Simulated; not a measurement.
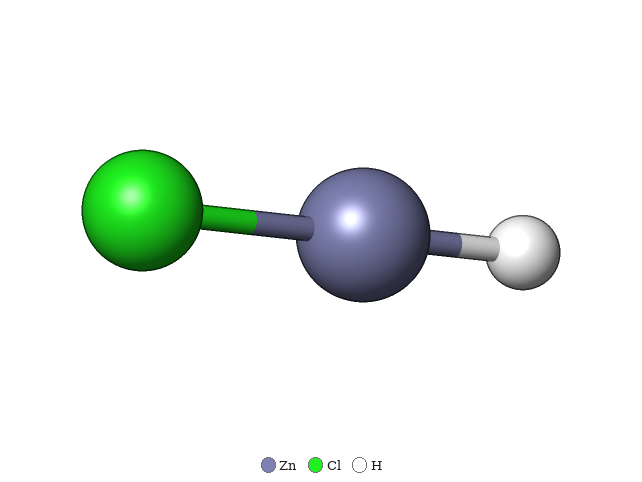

Figure made from data computed with an electronic-structure code.

Every bond is drawn as one stick, whatever its order.

Q: Give the formula.

A: ClHZn, 3 atoms: 1 chlorine, 1 hydrogen and 1 zinc.

Q: What is the point group of this geometry?

A: C∞v.

Q: How many bonds of each kind are drawn?

A: 1 Cl–Zn, 1 Zn–H. Sticks follow a distance rule.

Timing: the PBE0-D4/def2-TZVP relaxation behind this (3 atoms in its input) needed 9.5 s on 4 threads of Intel Xeon at 2.5 GHz. The host was shared, so the time is rough. The program was a development build.
